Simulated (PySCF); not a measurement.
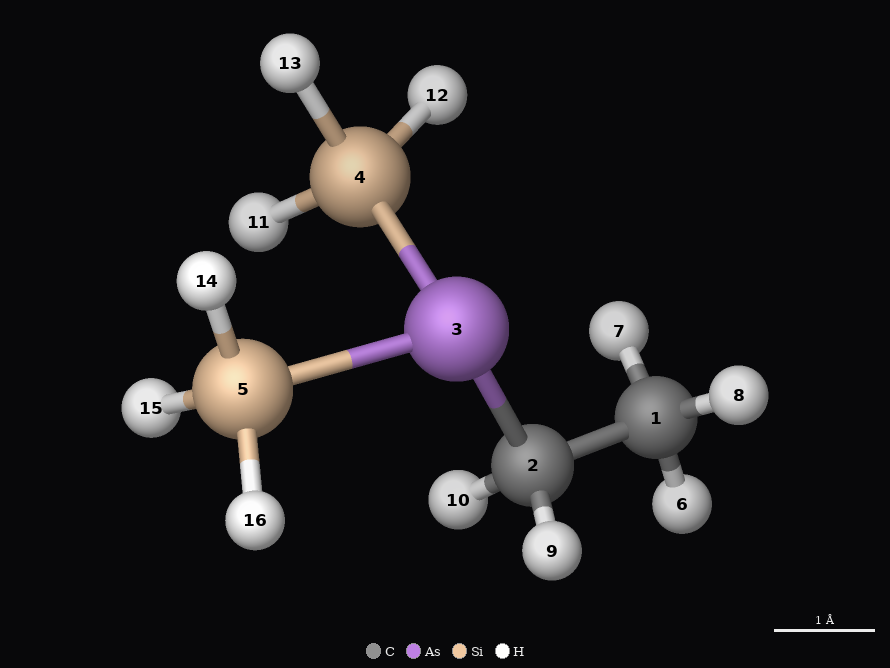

Orthographic view with a scale bar. Geometry: a frame of a GFN2-xTB molecular-dynamics simulation, not a minimum.

Reconstruct the coordinates (Å) as seen: x to the right, y up, z towards the viewer, origin at the mean of the atomic positions.

```xyz
16
C2H11AsSi2
C    2.27  -0.65  -1.07
C    1.02  -1.13  -0.33
As   0.26   0.24   1.12
Si  -0.71   1.77  -0.39
Si  -1.90  -0.36   1.78
H    2.53  -1.52  -1.68
H    1.89   0.22  -1.66
H    3.10  -0.43  -0.38
H    1.22  -1.99   0.34
H    0.27  -1.48  -1.06
H   -1.74   1.32  -1.41
H    0.06   2.60  -1.35
H   -1.42   2.92   0.37
H   -2.26   0.73   2.67
H   -2.82  -0.55   0.58
H   -1.77  -1.69   2.47
```

Timing: the PBE0/pcSseg-1 NMR shielding run behind this (16 atoms in its input) needed 68 s (wall time) on one thread (processor not recorded).
